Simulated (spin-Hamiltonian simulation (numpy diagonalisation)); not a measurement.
# Energy levels of Ni²⁺ in a magnetic field

Levels of a spin Hamiltonian for Ni²⁺ with the field along x. Spin S = 1; g = 2.2715; no zero-field splitting.

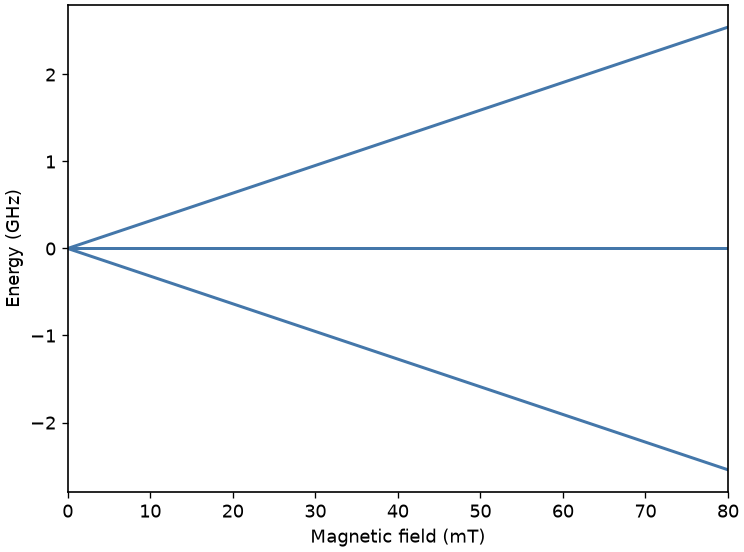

The diagram has 3 levels: 2S + 1 = 3 for the electron spin; the nucleus is left out. At zero field they coincide.

Values given without a source come from calculations.
